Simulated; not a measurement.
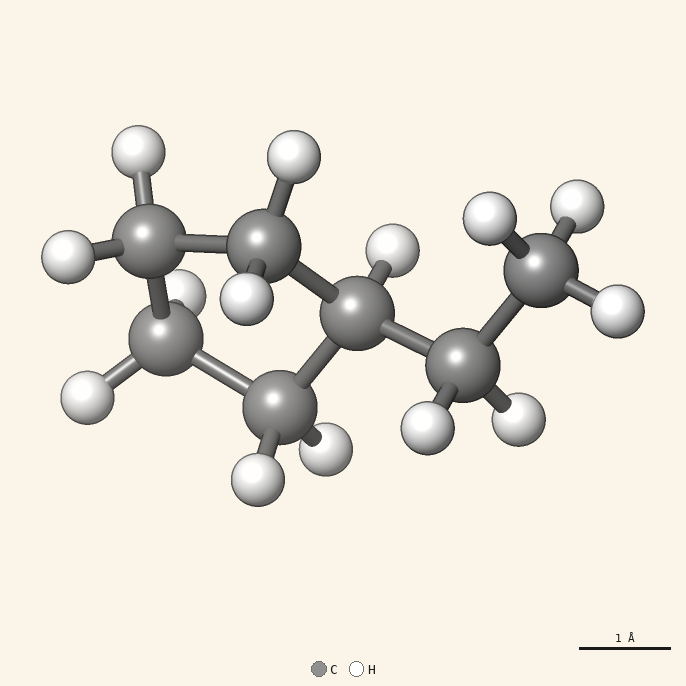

The structure as it stands in the input.

Input file:

```yaml
crystal:
  periodic: [false, false, false]
  atoms:
    - {symbol: C, position_ang: [1.737015, -1.896050, -0.848667]}
    - {symbol: C, position_ang: [1.282828, -0.460469, -1.053556]}
    - {symbol: C, position_ang: [0.414964, 0.075011, 0.070857]}
    - {symbol: C, position_ang: [-0.925237, -0.639118, 0.249937]}
    - {symbol: C, position_ang: [-1.797916, 0.331477, 1.061976]}
    - {symbol: C, position_ang: [-1.125275, 1.715900, 0.929953]}
    - {symbol: C, position_ang: [-0.016844, 1.527365, -0.104007]}
    - {symbol: H, position_ang: [0.887375, -2.581667, -0.802846]}
    - {symbol: H, position_ang: [2.296199, -2.000927, 0.085734]}
    - {symbol: H, position_ang: [2.385947, -2.229013, -1.661970]}
    - {symbol: H, position_ang: [0.723477, -0.380641, -1.994344]}
    - {symbol: H, position_ang: [2.160465, 0.186178, -1.166246]}
    - {symbol: H, position_ang: [0.976876, -0.002480, 1.013586]}
    - {symbol: H, position_ang: [-0.831679, -1.617182, 0.725908]}
    - {symbol: H, position_ang: [-1.364333, -0.807009, -0.740784]}
    - {symbol: H, position_ang: [-1.849629, 0.027429, 2.109831]}
    - {symbol: H, position_ang: [-2.825532, 0.342366, 0.692961]}
    - {symbol: H, position_ang: [-0.689793, 2.014904, 1.887351]}
    - {symbol: H, position_ang: [-1.830892, 2.500039, 0.648455]}
    - {symbol: H, position_ang: [0.806149, 2.236680, 0.014138]}
    - {symbol: H, position_ang: [-0.414146, 1.657226, -1.118284]}
basis:
  gaussian: {orbitals: "6-31G*"}
hamiltonian: {xc: {name: PBE}}
md: {timestep: 1 fs, n_steps: 30, ensemble: nvt_langevin, temperature: 1000, initial_velocities: maxwell_boltzmann, friction: 0.01, seed: 32}
```

It was started with:

```sh
dft run in.yaml --threads 2 --pin off --events-out ev --progress --plain --max-ram 32768MiB --backend cpu
```

Output (its end):

```
mean field -7475.59571033 eV, -274.7230752139 hartree, gradient 1.5e-5 eV, S^2 0.000000; 0 other end points of the search recorded, 0 dependent functions left out
the calculation of the forces begins
reference -7475.59573864 eV, -274.7230762543 hartree; 28, 28 occupied and 105, 105 virtual orbitals, 1785 factors
1785 factors; their error is unknown
mean field -7475.59571033 eV, -274.7230752139 hartree, gradient 1.5e-5 eV, S^2 0.000000; 1 other end points of the search recorded, 0 dependent functions left out
the calculation of the forces begins
reference -7475.59573864 eV, -274.7230762543 hartree; 28, 28 occupied and 105, 105 virtual orbitals, 1785 factors
md step    30: t =    30.00 fs  T =   516.7 K  F+E_penalty+E_count = -7475.59571033 eV  E_kin = 1.402523 eV  (48 SCF iters)
Total energy: -7475.59573864 eV, -274.7230762543 hartree
Atom 0 at     1.798339    -1.939012    -0.793755 Å, force    -1.490800    -0.581574    -2.652511 eV/Å
Atom 1 at     1.355273    -0.496702    -1.021467 Å, force    -2.797702     1.003694     0.922109 eV/Å
Atom 2 at     0.378860     0.124040     0.076875 Å, force     0.372770     0.110333     0.846045 eV/Å
Atom 3 at    -0.996345    -0.566954     0.209240 Å, force     0.167906    -1.090041    -0.467664 eV/Å
Atom 4 at    -1.821457     0.348856     1.093480 Å, force    -0.968513    -2.728417     3.330774 eV/Å
Atom 5 at    -1.334798     1.768158     0.881527 Å, force    -0.960925     1.191498    -1.726581 eV/Å
Atom 6 at    -0.135516     1.652755    -0.100950 Å, force     0.906402    -1.433538     0.480407 eV/Å
Atom 7 at     0.929345    -2.616942    -0.447341 Å, force     0.983280     0.627131    -1.205046 eV/Å
Atom 8 at     2.531111    -2.124605    -0.080230 Å, force     1.777126     0.285730     1.970294 eV/Å
Atom 9 at     2.347736    -2.208611    -1.793057 Å, force    -1.308818    -0.404591     1.381047 eV/Å
Atom 10 at     0.630312    -0.413788    -1.896934 Å, force     1.400771    -0.216844     0.002995 eV/Å
Atom 11 at     2.205892     0.182332    -1.072182 Å, force     0.330810     0.228556    -0.580890 eV/Å
Atom 12 at     0.955674     0.061700     1.068416 Å, force    -0.773890     0.159421    -0.680824 eV/Å
Atom 13 at    -0.971775    -1.647231     0.539718 Å, force     0.010829     0.792689     0.041770 eV/Å
Atom 14 at    -1.438957    -0.594429    -0.783966 Å, force    -0.202956    -0.089415    -0.865457 eV/Å
Atom 15 at    -1.405767     0.012819     2.129106 Å, force    -0.426772     0.781104    -0.860067 eV/Å
Atom 16 at    -2.925331     0.012733     1.335422 Å, force     1.407249     1.052059    -1.319387 eV/Å
Atom 17 at    -0.982909     2.046983     1.843371 Å, force     0.477425     1.077185     1.102684 eV/Å
Atom 18 at    -2.046687     2.603230     0.497260 Å, force     0.596103    -1.420882     0.626412 eV/Å
Atom 19 at     0.696050     2.268568     0.345957 Å, force    -0.524767     0.300236    -1.438043 eV/Å
Atom 20 at    -0.517145     1.784157    -1.174682 Å, force     1.024473     0.355666     1.091933 eV/Å
Dipole moment:     0.063858    -0.000568     0.046909 e Å
```

Self-consistency was reached.

Timing: the run behind this (21 atoms in its input) took 94 s on 2 threads of AMD EPYC 7R13. The host was shared with other jobs. The program was a development build.
